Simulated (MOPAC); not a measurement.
**C2HF2Si (SMILES [C]#C[SiH](F)F): PM6-D3**

Aim: the vertical ionisation energy of C2HF2Si at PM6-D3, from 2 runs. 

Program for the calculation: MOPAC 23.2.5.

8 further runs of the same task are left out: 8 set aside as unsound or not needed.

**1. The system as given**

The species is C2HF2Si (6 atoms), meant as a doublet with charge 0. SMILES: `[C]#C[SiH](F)F`. The shape was relaxed beforehand at PM6-D3.

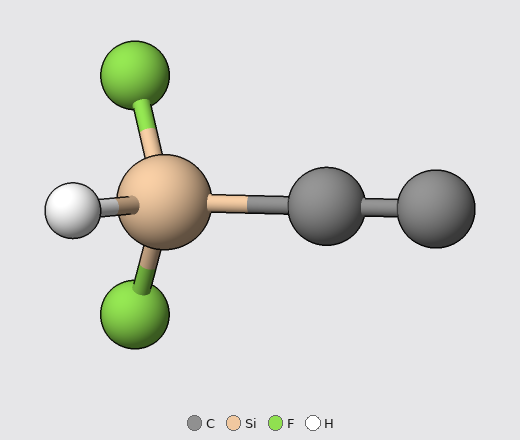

Viewed from a chosen angle; carbon grey, silicon light orange, fluorine green, hydrogen white.

**2. Vibrational wavenumbers at PM6-D3**

The input, job.mop:

```
pm6-d3 uhf thermo(200,600,200) force doublet aux(precision=6) threads=1
PM6-D3 frequencies
[C]#C[SiH](F)F
C      0.871494 1    -2.080050 1     1.022798 1
C      0.451365 1    -1.066819 1     0.533541 1
Si    -0.169937 1     0.438404 1    -0.196731 1
F     -1.465553 1     0.148840 1    -1.032239 1
F      0.889915 1     1.049386 1    -1.178692 1
H     -0.510019 1     1.477898 1     0.727544 1
```

The run is started by

```console
$ mopac job.mop
```

job.out:

```text
MOPAC v23.2.5
PM6-D3 CALCULATION RESULTS

 *  PM6-D3     - CORRECT DISPERSION USING D3 METHOD
 *  DOUBLET    - SPIN STATE DEFINED AS A DOUBLET
 *  UHF        - UNRESTRICTED HARTREE-FOCK CALCULATION
 *  FORCE      - FORCE CALCULATION SPECIFIED
 *  THREADS=1  - MULTI-THREADING NOT USED
 *  AUX        - OUTPUT AUXILIARY INFORMATION
 *  THERMO     - THERMODYNAMIC QUANTITIES TO BE CALCULATED
pm6-d3 uhf thermo(200,600,200) force doublet aux(precision=6) threads=1
 PM6-D3 frequencies
 [C]#C[SiH](F)F
   ATOM   CHEMICAL          X               Y               Z
  NUMBER   SYMBOL      (ANGSTROMS)     (ANGSTROMS)     (ANGSTROMS)

     1       C          0.87149400  *  -2.08005000  *   1.02279800  *
     2       C          0.45136500  *  -1.06681900  *   0.53354100  *
     3      Si         -0.16993700  *   0.43840400  *  -0.19673100  *
     4       F         -1.46555300  *   0.14884000  *  -1.03223900  *
     5       F          0.88991500  *   1.04938600  *  -1.17869200  *
     6       H         -0.51001900  *   1.47789800  *   0.72754400  *

          CARTESIAN COORDINATES

    NO.       ATOM           X           Y           Z

     1         C          0.8715     -2.0800      1.0228
     2         C          0.4514     -1.0668      0.5335
     3        Si         -0.1699      0.4384     -0.1967
     4         F         -1.4656      0.1488     -1.0322
     5         F          0.8899      1.0494     -1.1787
     6         H         -0.5100      1.4779      0.7275

           Empirical Formula: C2 H Si F2  =     6 atoms

      MOLECULAR POINT GROUP   :   Cs

 DOUBLET STATE CALCULATION

          UHF CALCULATION, NO. OF ALPHA ELECTRONS =   14
                           NO. OF BETA  ELECTRONS =   13

          HEAT OF FORMATION =     -68.604305 KCALS/MOLE

          CARTESIAN COORDINATE DERIVATIVES

   NUMBER  ATOM         X            Y            Z

     1       C      0.045702    -0.009501    -0.044702
     2       C     -0.037307     0.012227     0.061737
     3      Si     -0.020810    -0.001479     0.018322
     4       F      0.005587     0.001567    -0.030849
     5       F      0.005973     0.006434    -0.001964
     6       H      0.000854    -0.009248    -0.002543

 DIPOLE           X         Y         Z       TOTAL
 POINT-CHG.    -0.301    -1.721    -1.431     2.258
 HYBRID        -0.829     0.857     0.713     1.389
 SUM           -1.129    -0.864    -0.717     1.593

          GRADIENT NORM =   0.10705

          MOLECULAR WEIGHT =   91.11

          ROTATIONAL CONSTANTS IN CM(-1)

          A =    0.23846213   B =    0.10668209   C =    0.08083386

           PRINCIPAL MOMENTS OF INERTIA IN UNITS OF 10**(-40)*GRAM-CM**2

          A =      117.3887   B =      262.3941   C =      346.2998

          ORIENTATION OF MOLECULE IN FORCE CALCULATION

    NO.       ATOM         X         Y         Z

     1          C      -2.5918   -0.2339   -0.1911
     2          C      -1.3908   -0.2339   -0.1911
     3         Si       0.3939   -0.2295   -0.1911
     4          F       0.9432   -0.4573    1.2604
     5          F       0.9386    1.1572   -0.6823
     6          H       1.0133   -1.2218   -1.0171

    FIRST DERIVATIVES WILL BE USED IN THE CALCULATION OF SECOND DERIVATIVES

          ESTIMATED TIME TO COMPLETE CALCULATION =        0.28 SECONDS

    FOR POINT-GROUP Cs   THERE ARE   2 UNIQUE SYMMETRY FUNCTIONS.

 STEP:   1 TIME =     0.01 SECS, INTEGRAL =      0.01 TIME LEFT: 172799.98
 STEP:   2 TIME =     0.01 SECS, INTEGRAL =      0.02 TIME LEFT: 172799.98
 STEP:   3 TIME =     0.01 SECS, INTEGRAL =      0.02 TIME LEFT: 172799.97
 STEP:   4 TIME =     0.01 SECS, INTEGRAL =      0.03 TIME LEFT: 172799.96
 STEP:   5 TIME =     0.02 SECS, INTEGRAL =      0.05 TIME LEFT: 172799.95
 STEP:   6 TIME =     0.01 SECS, INTEGRAL =      0.05 TIME LEFT: 172799.94
 STEP:   7 TIME =     0.01 SECS, INTEGRAL =      0.06 TIME LEFT: 172799.93
 STEP:   8 TIME =     0.01 SECS, INTEGRAL =      0.07 TIME LEFT: 172799.92
 STEP:   9 TIME =     0.02 SECS, INTEGRAL =      0.09 TIME LEFT: 172799.91
 STEP:  10 TIME =     0.01 SECS, INTEGRAL =      0.09 TIME LEFT: 172799.90
 STEP:  11 TIME =     0.01 SECS, INTEGRAL =      0.10 TIME LEFT: 172799.89
 STEP:  12 TIME =     0.01 SECS, INTEGRAL =      0.11 TIME LEFT: 172799.88
 STEP:  13                       INTEGRAL =      0.11 TIME LEFT: 172799.88
 STEP:  14                       INTEGRAL =      0.11 TIME LEFT: 172799.88
 STEP:  15                       INTEGRAL =      0.11 TIME LEFT: 172799.88
 STEP:  16 TIME =     0.01 SECS, INTEGRAL =      0.12 TIME LEFT: 172799.88
 STEP:  17 TIME =     0.00 SECS, INTEGRAL =      0.12 TIME LEFT: 172799.88
 STEP:  18 TIME =     0.01 SECS, INTEGRAL =      0.12 TIME LEFT: 172799.87

(To convert to Hartree/Bohr^2, multiply by (10^(-21) x N x a0^2)/(4.184 x 627.51) =  0.0642)

           FORCE MATRIX IN MILLIDYNES/ANGSTROM

                  C  1       C  2      Si  3       F  4       F  5       H  6
 ------------------------------------------------------------------------------
     C    1  18.640536
     C    2  17.914655  21.649724
    Si    3   0.760753   3.599693  10.071958
     F    4   0.027525   0.230533   3.409644   3.363091
     F    5   0.027270   0.229363   3.408934   0.165792   3.363091
     H    6   0.018189   0.183074   2.789671   0.220520   0.220511   2.799351

          HEAT OF FORMATION =     -68.604305 KCALS/MOLE

          ZERO POINT ENERGY      13.587 KCAL/MOL

           NORMAL COORDINATE ANALYSIS (Total motion = 1 Angstrom)

   Root No.       1         2         3         4         5         6         7         8

                 1 A"      1 A'      2 A'      2 A"      3 A'      4 A'      3 A"      5 A'

                 132.7     171.1     227.1     334.9     362.1     624.2     688.3     698.2

           1    0.0003    0.0716   -0.0756   -0.0001    0.0816   -0.1445    0.0000   -0.0961
           2   -0.2206    0.1651    0.0403    0.0847   -0.0772   -0.0078   -0.0020   -0.0032
           3    0.2653    0.1372    0.0335   -0.1018   -0.0644   -0.0062    0.0024   -0.0026
           4   -0.0001    0.0712   -0.0741    0.0004    0.0772   -0.1293   -0.0000   -0.0845
           5    0.0655   -0.1280   -0.0945   -0.2687    0.2455    0.0198    0.0035    0.0248
           6   -0.0787   -0.1066   -0.0785    0.3231    0.2040    0.0167   -0.0042    0.0207
           7   -0.0001    0.0693   -0.0669   -0.0001    0.0565    0.0328    0.0001    0.0582
           8    0.0618   -0.0563   -0.0831    0.0398   -0.1021   -0.1105   -0.0555    0.0088
           9   -0.0743   -0.0469   -0.0690   -0.0479   -0.0850   -0.0920    0.0667    0.0073
          10   -0.2145   -0.1035    0.0978   -0.1085   -0.0921    0.0638   -0.0264   -0.0026
          11    0.0011    0.0222    0.2235    0.0103    0.0688   -0.0127    0.0005   -0.0044
          12   -0.0048    0.0335   -0.1051   -0.0446   -0.0307    0.1814   -0.1057   -0.0334
          13    0.2145   -0.1034    0.0982    0.1084   -0.0920    0.0634    0.0262   -0.0026
          14    0.0047    0.0368   -0.0625    0.0421   -0.0177    0.1761    0.1039   -0.0336
          15   -0.0023    0.0157    0.2388   -0.0184    0.0735   -0.0458   -0.0198    0.0019
          16   -0.0001    0.2688   -0.0446   -0.0001    0.0033   -0.0475    0.0006    0.6277
          17    0.0172    0.0173   -0.0741    0.0957   -0.1228   -0.1419   -0.4390    0.2138
          18   -0.0207    0.0142   -0.0614   -0.1151   -0.1022   -0.1179    0.5279    0.1770

   Root No.       9        10        11        12

                 6 A'      4 A"      7 A'      8 A'

                 868.6     882.7    2191.8    2322.3

           1   -0.0899   -0.0000    0.0036   -0.4474
           2    0.0025    0.0031   -0.0001   -0.0006
           3    0.0022   -0.0037   -0.0001   -0.0001
           4   -0.0715    0.0000   -0.0035    0.4884
           5   -0.0195   -0.0151    0.0005    0.0019
           6   -0.0161    0.0181    0.0004    0.0010
           7    0.1249   -0.0001    0.0141   -0.0162
           8    0.0293    0.0706   -0.0242   -0.0015
           9    0.0242   -0.0850   -0.0201   -0.0012
          10   -0.0267    0.0270    0.0003   -0.0007
          11    0.0095   -0.0255   -0.0002    0.0000
          12   -0.0332    0.0520    0.0003   -0.0004
          13   -0.0266   -0.0269    0.0003   -0.0006
          14   -0.0309   -0.0465    0.0002   -0.0004
          15    0.0154    0.0346   -0.0002    0.0001
          16   -0.5527    0.0007   -0.4035   -0.0124
          17   -0.2102   -0.4689    0.6675    0.0343
          18   -0.1742    0.5638    0.5555    0.0286

           MASS-WEIGHTED COORDINATE ANALYSIS (NORMAL COORDINATES)

   Root No.       1         2         3         4         5         6         7         8

                 1 A"      1 A'      2 A'      2 A"      3 A'      4 A'      3 A"      5 A'

                 132.7     171.1     227.1     334.9     362.1     624.2     688.3     698.2

           1    0.0006    0.1831   -0.1402   -0.0002    0.1740   -0.3156    0.0000   -0.3665
           2   -0.4048    0.4223    0.0748    0.1697   -0.1645   -0.0171   -0.0066   -0.0123
           3    0.4869    0.3508    0.0622   -0.2041   -0.1372   -0.0135    0.0078   -0.0098
           4   -0.0002    0.1821   -0.1374    0.0007    0.1645   -0.2824   -0.0000   -0.3221
           5    0.1201   -0.3275   -0.1751   -0.5385    0.5230    0.0433    0.0113    0.0944
           6   -0.1444   -0.2726   -0.1455    0.6476    0.4346    0.0365   -0.0137    0.0789
           7   -0.0003    0.2709   -0.1898   -0.0002    0.1841    0.1095    0.0004    0.3395
           8    0.1733   -0.2204   -0.2355    0.1221   -0.3327   -0.3691   -0.2756    0.0514
           9   -0.2085   -0.1835   -0.1956   -0.1469   -0.2769   -0.3071    0.3314    0.0423
          10   -0.4949   -0.3329    0.2279   -0.2734   -0.2469    0.1752   -0.1079   -0.0125
          11    0.0025    0.0713    0.5211    0.0259    0.1843   -0.0349    0.0020   -0.0209
          12   -0.0111    0.1079   -0.2450   -0.1124   -0.0822    0.4981   -0.4319   -0.1603
          13    0.4949   -0.3327    0.2290    0.2732   -0.2464    0.1741    0.1072   -0.0124
          14    0.0109    0.1184   -0.1458    0.1060   -0.0474    0.4835    0.4245   -0.1612
          15   -0.0052    0.0506    0.5567   -0.0464    0.1970   -0.1259   -0.0808    0.0089
          16   -0.0000    0.1992   -0.0239   -0.0001    0.0020   -0.0301    0.0006    0.6931
          17    0.0091    0.0128   -0.0398    0.0556   -0.0758   -0.0897   -0.4131    0.2361
          18   -0.0110    0.0105   -0.0330   -0.0668   -0.0631   -0.0746    0.4967    0.1955

   Root No.       9        10        11        12

                 6 A'      4 A"      7 A'      8 A'

                 868.6     882.7    2191.8    2322.3

           1   -0.2970   -0.0000    0.0126   -0.6749
           2    0.0082    0.0105   -0.0003   -0.0008
           3    0.0071   -0.0126   -0.0003   -0.0001
           4   -0.2363    0.0001   -0.0123    0.7367
           5   -0.0643   -0.0511    0.0019    0.0029
           6   -0.0533    0.0614    0.0016    0.0015
           7    0.6310   -0.0005    0.0763   -0.0373
           8    0.1479    0.3659   -0.1310   -0.0036
           9    0.1223   -0.4400   -0.1090   -0.0029
          10   -0.1108    0.1152    0.0012   -0.0014
          11    0.0394   -0.1086   -0.0008    0.0000
          12   -0.1378    0.2214    0.0012   -0.0007
          13   -0.1105   -0.1148    0.0012   -0.0012
          14   -0.1284   -0.1981    0.0011   -0.0008
          15    0.0641    0.1473   -0.0010    0.0002
          16   -0.5291    0.0006   -0.4139   -0.0054
          17   -0.2012   -0.4600    0.6847    0.0150
          18   -0.1667    0.5532    0.5699    0.0125

          DESCRIPTION OF VIBRATIONS

 VIBRATION          1    1A"         ATOM PAIR     ENERGY CONTRIBUTION    RADIAL
 FREQUENCY           132.70         Si3 -- H 6         +22.0% (117.5%)      0.0%
 TRANSITION DIPOLE   0.0641         Si3 -- F 5         +21.4% (115.8%)      0.4%
 TRAVEL (Ang.)       0.3406         Si3 -- F 4         +21.4% (115.8%)      0.4%
 REDUCED MASS        4.3788         C 2 -- Si3         +20.8% (114.0%)      0.0%
 EFFECTIVE MASS     19.0448         C 1 -- C 2         +14.4% ( 94.9%)      0.0%
 FORCE CONSTANT      0.0454

 VIBRATION          2    1A'         ATOM PAIR     ENERGY CONTRIBUTION    RADIAL
 FREQUENCY           171.13         C 2 -- Si3         +36.1% (204.5%)     29.0%
 TRANSITION DIPOLE   0.3798         Si3 -- F 4         +18.5% (146.6%)      0.0%
 TRAVEL (Ang.)       0.3509         Si3 -- F 5         +18.5% (146.6%)      0.1%
 REDUCED MASS        3.1994         C 1 -- C 2         +15.6% (134.6%)      0.0%
 EFFECTIVE MASS     39.7119         Si3 -- H 6         +11.3% (114.3%)     95.4%
 FORCE CONSTANT      0.0552

 VIBRATION          3    2A'         ATOM PAIR     ENERGY CONTRIBUTION    RADIAL
 FREQUENCY           227.11         C 2 -- Si3         +34.3% (125.4%)     31.0%
 TRANSITION DIPOLE   1.0050         Si3 -- F 4         +21.9% (100.2%)      0.0%
 TRAVEL (Ang.)       0.2200         Si3 -- F 5         +21.9% (100.2%)      0.0%
 REDUCED MASS        6.1339         Si3 -- H 6         +14.3% ( 80.9%)     27.0%
 EFFECTIVE MASS     23.4238
 FORCE CONSTANT      0.1864

 VIBRATION          4    2A"         ATOM PAIR     ENERGY CONTRIBUTION    RADIAL
 FREQUENCY           334.94         C 2 -- Si3         +45.7% ( 90.2%)      0.0%
 TRANSITION DIPOLE   1.1142         C 1 -- C 2         +37.2% ( 81.4%)      0.0%
 TRAVEL (Ang.)       0.1769         Si3 -- F 5          +5.8% ( 32.1%)      2.9%
 REDUCED MASS        6.4365         Si3 -- F 4          +5.8% ( 32.1%)      2.9%
 EFFECTIVE MASS     13.9931
 FORCE CONSTANT      0.4254

 VIBRATION          5    3A'         ATOM PAIR     ENERGY CONTRIBUTION    RADIAL
 FREQUENCY           362.10         C 2 -- Si3         +45.2% (124.4%)      0.0%
 TRANSITION DIPOLE   2.0059         Si3 -- F 5         +16.3% ( 74.7%)      0.4%
 TRAVEL (Ang.)       0.1987         Si3 -- F 4         +16.3% ( 74.7%)      0.4%
 REDUCED MASS        4.7150         C 1 -- C 2         +14.9% ( 71.4%)      0.0%
 EFFECTIVE MASS     21.8441
 FORCE CONSTANT      0.3642

 VIBRATION          6    4A'         ATOM PAIR     ENERGY CONTRIBUTION    RADIAL
 FREQUENCY           624.23         C 2 -- Si3         +40.2% ( 92.7%)     34.6%
 TRANSITION DIPOLE   2.7126         Si3 -- F 4         +24.4% ( 72.2%)     67.7%
 TRAVEL (Ang.)       0.1495         Si3 -- F 5         +24.4% ( 72.2%)     67.7%
 REDUCED MASS        4.8332         C 1 -- C 2          +6.6% ( 37.6%)     15.2%
 EFFECTIVE MASS     21.2533
 FORCE CONSTANT      1.1096

 VIBRATION          7    3A"         ATOM PAIR     ENERGY CONTRIBUTION    RADIAL
 FREQUENCY           688.32         Si3 -- H 6         +31.6% ( 66.9%)      0.0%
 TRANSITION DIPOLE   0.8971         Si3 -- F 5         +29.3% ( 64.4%)     91.8%
 TRAVEL (Ang.)       0.1927         Si3 -- F 4         +29.3% ( 64.4%)     91.7%
 REDUCED MASS        2.6380         C 2 -- Si3          +9.8% ( 37.2%)      0.0%
 EFFECTIVE MASS     15.0894
 FORCE CONSTANT      0.7364

 VIBRATION          8    5A'         ATOM PAIR     ENERGY CONTRIBUTION    RADIAL
 FREQUENCY           698.22         C 2 -- Si3         +47.6% ( 94.5%)     99.2%
 TRANSITION DIPOLE   0.4162         Si3 -- H 6         +30.0% ( 75.1%)      2.2%
 TRAVEL (Ang.)       0.2900         C 1 -- C 2          +8.1% ( 39.0%)      9.3%
 REDUCED MASS        1.1481         Si3 -- F 4          +7.1% ( 36.6%)     53.0%
 EFFECTIVE MASS      9.1783
 FORCE CONSTANT      0.3298

 VIBRATION          9    6A'         ATOM PAIR     ENERGY CONTRIBUTION    RADIAL
 FREQUENCY           868.55         Si3 -- H 6         +34.9% ( 80.8%)      0.6%
 TRANSITION DIPOLE   2.4857         C 2 -- Si3         +31.6% ( 76.9%)     90.9%
 TRAVEL (Ang.)       0.1175         Si3 -- F 4         +15.0% ( 53.0%)     37.3%
 REDUCED MASS        5.6200         Si3 -- F 5         +15.0% ( 53.0%)     37.1%
 EFFECTIVE MASS     13.6793
 FORCE CONSTANT      2.4979

 VIBRATION         10    4A"         ATOM PAIR     ENERGY CONTRIBUTION    RADIAL
 FREQUENCY           882.73         Si3 -- H 6         +53.1% ( 86.3%)      0.0%
 TRANSITION DIPOLE   1.6265         Si3 -- F 5         +18.0% ( 50.2%)     77.1%
 TRAVEL (Ang.)       0.1479         Si3 -- F 4         +18.0% ( 50.2%)     77.0%
 REDUCED MASS        3.4912         C 2 -- Si3         +11.0% ( 39.2%)      0.0%
 EFFECTIVE MASS     10.5096
 FORCE CONSTANT      1.6028

 VIBRATION         11    7A'         ATOM PAIR     ENERGY CONTRIBUTION    RADIAL
 FREQUENCY          2191.84         Si3 -- H 6         +99.3% (100.0%)    100.0%
 TRANSITION DIPOLE   0.1832         C 2 -- Si3          +0.2% (  4.9%)     20.7%
 TRAVEL (Ang.)       0.1779         Si3 -- F 4          +0.2% (  4.7%)      9.3%
 REDUCED MASS        0.9724         Si3 -- F 5          +0.2% (  4.7%)      9.3%
 EFFECTIVE MASS      1.3541
 FORCE CONSTANT      2.7523

 VIBRATION         12    8A'         ATOM PAIR     ENERGY CONTRIBUTION    RADIAL
 FREQUENCY          2322.33         C 1 -- C 2         +76.2% ( 99.8%)    100.0%
 TRANSITION DIPOLE   4.4078         C 2 -- Si3         +23.8% ( 55.8%)    100.0%
 TRAVEL (Ang.)       0.0694
 REDUCED MASS        6.0294
 EFFECTIVE MASS     12.0246
 FORCE CONSTANT     19.1589

      SYMMETRY NUMBER FOR POINT-GROUP Cs  =  1

          SYSTEM IS A GROUND STATE

 [C]#C[SiH](F)F
 PM6-D3 frequencies

          MOLECULE IS NOT LINEAR

          THERE ARE 12 GENUINE VIBRATIONS IN THIS SYSTEM
          THIS THERMODYNAMICS CALCULATION IS LIMITED TO
          MOLECULES WHICH HAVE NO INTERNAL ROTATIONS

                    CALCULATED THERMODYNAMIC PROPERTIES
                                          *
   TEMP. (K)   PARTITION FUNCTION   H.O.F.    ENTHALPY  HEAT CAPACITY ENTROPY
                                   KCAL/MOL   CAL/MOLE    CAL/K/MOL  CAL/K/MOL

 298.00  VIB.     0.9921D+01                  1895.6181    12.4928    10.9211
         ROT.     0.1165D+06                   888.2803     2.9808    26.1630
         INT.     0.1156D+07                  2783.8984    15.4736    37.0841
         TRA.     0.8408D+27                  1480.4672     4.9680    39.4383
         TOT.                      -68.604    4264.3656    20.4416    76.5224

 200.00  VIB.     0.3484D+01                   830.6154     9.0439     6.6333
         ROT.     0.6406D+05                   596.1613     2.9808    24.9743
         INT.     0.2232D+06                  1426.7767    12.0247    31.6076
         TRA.     0.4623D+27                   993.6021     4.9680    37.4572
         TOT.                      -70.448    2420.3788    16.9927    69.0648

 400.00  VIB.     0.2923D+02                  3302.4271    14.9249    14.9636
         ROT.     0.1812D+06                  1192.3226     2.9808    27.0404
         INT.     0.5297D+07                  4494.7497    17.9057    42.0040
         TRA.     0.1308D+28                  1987.2043     4.9680    40.9008
         TOT.                      -66.387    6481.9540    22.8737    82.9048

 600.00  VIB.     0.2083D+03                  6599.4803    17.7603    21.6092
         ROT.     0.3329D+06                  1788.4838     2.9808    28.2490
         INT.     0.6935D+08                  8387.9641    20.7411    49.8582
         TRA.     0.2402D+28                  2980.8064     4.9680    42.9151
         TOT.                      -61.500   11368.7705    25.7092    92.7733

   *: NOTE: HEATS OF FORMATION ARE RELATIVE TO THE
            ELEMENTS IN THEIR STANDARD STATE AT 298K
              (=  Standard Enthalpy of Formation).

            Hvib:  Zero-point energy is not included.
                   frequencies of less than zero cm-1 are not included.
            Hrot = (3/2)RT
            Htra = (3/2)RT + pV = (5/2)RT

            Heat capacity is Cp, not Cv

           FORCE CONSTANT IN CARTESIAN COORDINATES (Millidynes/A)

    ATOM   CHEMICAL       X               Y               Z
   NUMBER   SYMBOL  FORCE CONSTANT  FORCE CONSTANT  FORCE CONSTANT

      1       C       18.639994        0.110440        0.109639
      2       C       21.632684        0.591959        0.595378
      3      Si        6.705672        5.207917        5.380764
      4       F        0.711669        0.332772        2.862038
      5       F        0.708467        2.630921        0.567091
      6       H        0.754072        1.520864        1.163366

 *                    *
 * JOB ENDED NORMALLY *
 *                    *

 TOTAL JOB TIME:             0.15 SECONDS

 == MOPAC DONE ==
```

It took 0.18 s on 1 thread of AMD EPYC 7B13 (Zen 3), shared host.

[end of part 1 of 2]
